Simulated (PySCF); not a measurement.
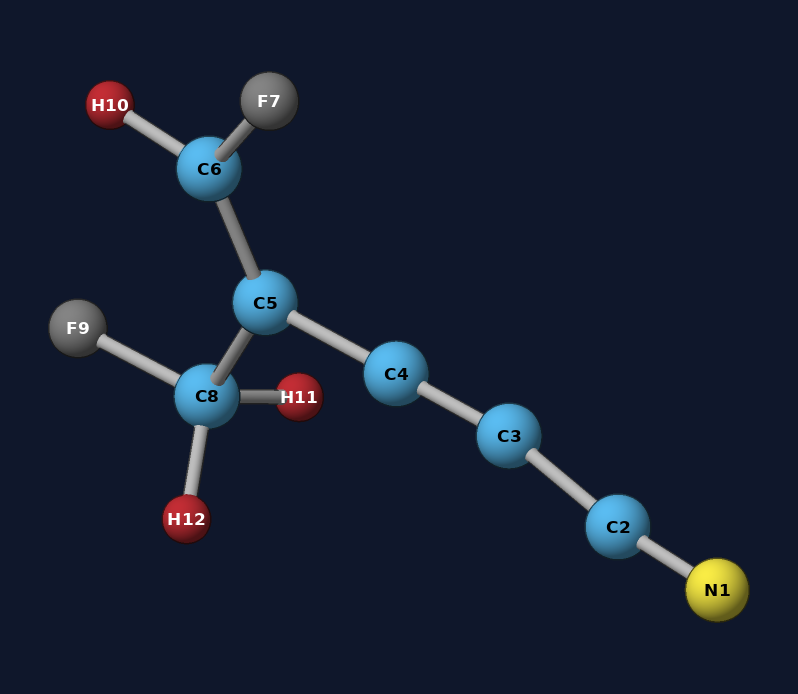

The questions are on isotropic NMR shieldings of the H atoms. Geometry: a frame of a GFN2-xTB molecular-dynamics simulation, not a minimum. Method: GIAO PBE0/pcSseg-1 NMR shielding, non-relativistic, gas phase (PySCF 2.14.0).

List the isotropic NMR shieldings of the H atoms.

```
atom  σ (ppm)
 H10    24.06
 H11    26.48
 H12    26.72
```

The PBE0/pcSseg-1 NMR shielding run behind this (12 atoms in its input) took 41 s of wall time on one thread (processor not recorded).
